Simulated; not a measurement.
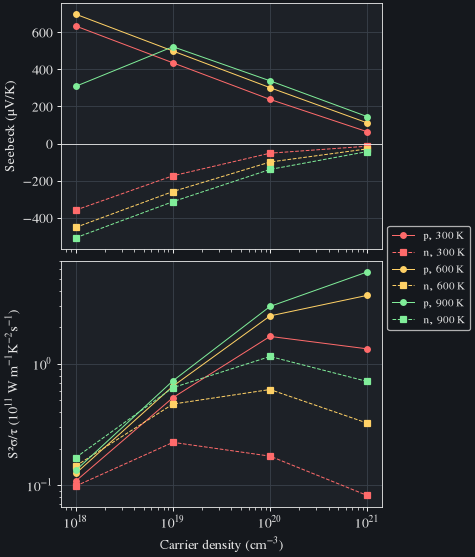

Write a caption with the findings.

Seebeck coefficient and power factor over the relaxation time against doping (rigid bands, constant relaxation time, mean of three directions). System: CaZnNF, space group R3m, 4 atoms in the cell. Level of theory: DFT PBEsol, scalar-relativistic, plane waves, PAW, no spin polarisation, 12×12×12 k mesh, 420 eV cutoff.

At 300 K and 10¹⁹ cm⁻³ the Seebeck coefficient is 435 μV/K for holes and −174 μV/K for electrons; the larger size for holes shows the larger density-of-states mass of the valence band. At 300 K it goes from 633 to 64 μV/K for holes and from −359 to −15 μV/K for electrons between 10¹⁸ cm⁻³ and 10²¹ cm⁻³, so its size falls as carriers are added. At 10¹⁹ cm⁻³ the hole value goes from 435 to 522 μV/K on heating to 900 K. The largest power factor over τ is for p type at 10²¹ cm⁻³ and 900 K, about 5.7 × 10¹¹ W m⁻¹ K⁻² s⁻¹.

The bands are interpolated from a finite k mesh, so the values are approximate.

The run behind this (4 atoms in its input, 3 SCF iterations) took 5 min (wall time) on one thread of Intel Xeon 6975P-C (Granite Rapids), with a peak memory of 1.3 GiB. The host was shared, so the time is rough. The program was a development build.
